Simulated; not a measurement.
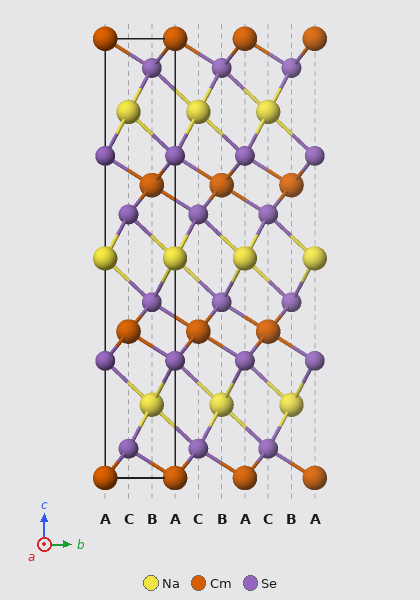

Projection along an edge of the hexagonal mesh, stacking direction c upwards. The dashed lines mark the three columns A (0, 0), B (1/3, 2/3) and C (2/3, 1/3). The sequence starts with the first layer at or above the cell's origin.

NaCmSe2: the input geometry of an electronic-structure calculation (not necessarily at equilibrium); the starting structure was generated, so it need not be a known form of this composition.

> Read off the stacking sequence over one period.

Cm(A) – Se(C) – Na(B) – Se(A) – Cm(C) – Se(B) – Na(A) – Se(C) – Cm(B) – Se(A) – Na(C) – Se(B) (twelve layers in 23.59 Å).

> How are the Se layers alone stacked?

Se layers alone: CABCAB, the cubic type.

> Which positions between or in the Se layers do the other atoms fill?

Na: three octahedral sites; Cm: three octahedral sites in each hexagonal cell.

> What short polytype symbol fits?

Polytype symbol O3, Delmas's symbol (site of Na and number of slabs in the repeat).

The PBE single point behind this (4 atoms in its input) took 24 s of wall time on 2 threads (processor not recorded). The program was a development build.
